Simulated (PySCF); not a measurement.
C₅H₉N

Input

```
{"job": {"kind": "nmr", "xc": "PBE0", "basis": "pcSseg-2"}, "charge": 0, "multiplicity": 1}
C      0.658785    -1.258221     2.391840
N      0.381748    -0.729906     1.391350
C      0.042605    -0.084079     0.159344
C     -0.832934     1.123118     0.479677
C      1.336676     0.351669    -0.520772
C     -0.713737    -1.085003    -0.709015
H     -1.101340     1.635735    -0.446007
H     -1.748037     0.811991     0.985328
H     -0.300932     1.824409     1.124196
H      1.105019     0.845413    -1.466359
H      1.888319     1.048453     0.111865
H      1.973241    -0.510631    -0.724296
H     -0.984753    -0.615583    -1.656560
H     -0.094508    -1.958721    -0.916998
H     -1.625258    -1.415882    -0.209432
```

Command:

```sh
OMP_NUM_THREADS=2 python probes_run.py task.json out
```

Geometry: PBE0-D3(BJ)/def2-TZVP.

Theory: PBE0/pcSseg-2, SCF density, gas phase, non-relativistic (PySCF).

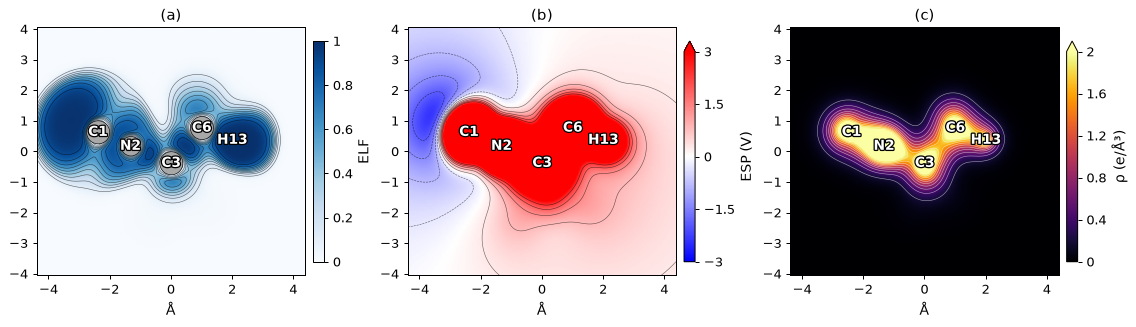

Figure 1. (a) ELF; (b) electrostatic potential; (c) electron density on the plane of atoms C3, C6 and H13. Grey discs cover the atomic cores in the ELF map.

Interpret the plot.

Atoms in the plane: C, N and H.
C–N (1.16 Å): ρ at the midpoint is about 3.5 e/Å³; the ELF peaks at about 0.85 between the atoms (a multiple bond).
C–C (1.53 Å): ρ at the midpoint is about 1.7 e/Å³; the ELF peaks at about 0.95 between the atoms, as expected for a covalent bond.
C–H (1.09 Å): the density is about 2 e/Å³ at the midpoint; the ELF climbs to about 1 towards the hydrogen, as it does in any bond to H: an ordinary covalent bond to hydrogen.
The ELF also peaks beside C1, away from the bonds: lone-pair regions.
In this plane, outside the dense part of the molecule, the potential is most negative (−2.4 V) near C1.

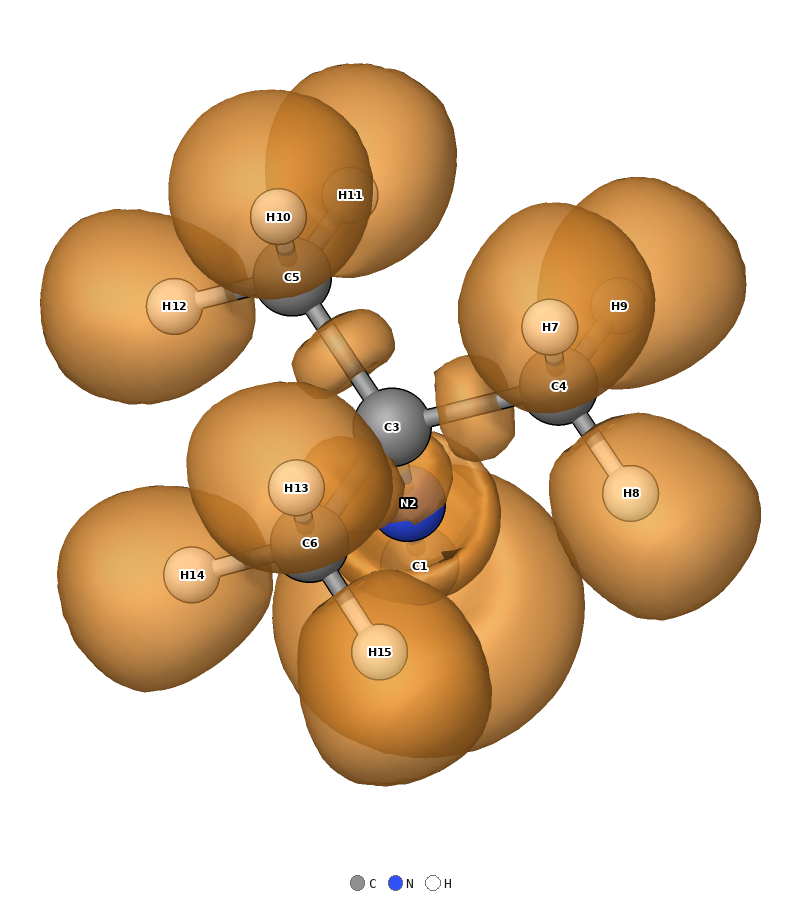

Figure 2. Isosurface of the electron localisation function at 0.8 (orange), seen at a tilt. Core shells and regions of very low density are left out.

Identify the bonds, lone pairs and shells in this picture.

The ELF exceeds this value in three regions between bonded C–C atoms (shared pairs), two regions between bonded C–N atoms (shared pairs), nine regions around hydrogen nuclei and one lobe on C, pointing away from the bonds (lone pairs).

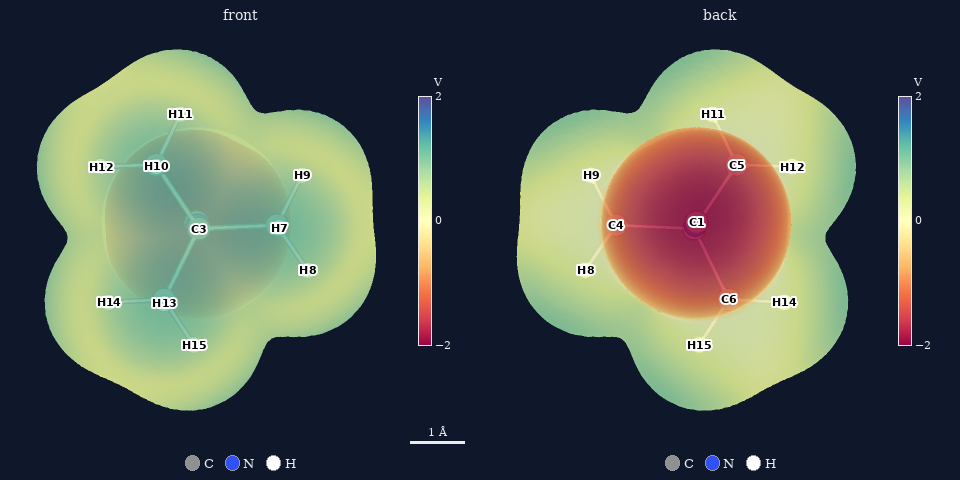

Figure 3. The electrostatic potential painted on the density surface at 0.002 e/bohr³, seen from the front and from behind; red is negative and blue positive.

Where is the surface potential most negative and most positive?

The most negative region (about −1.9 V) lies over C1, the most positive (about +1.2 V) over H7, H10 and H13.

Cost: the PBE0/pcSseg-2 NMR shielding run behind this (15 atoms in its input) needed 1.7 min of wall time on 2 threads of Intel Xeon at 2.5 GHz, with a peak memory of 2.5 GiB. The host was shared with other jobs, which can slow a run.
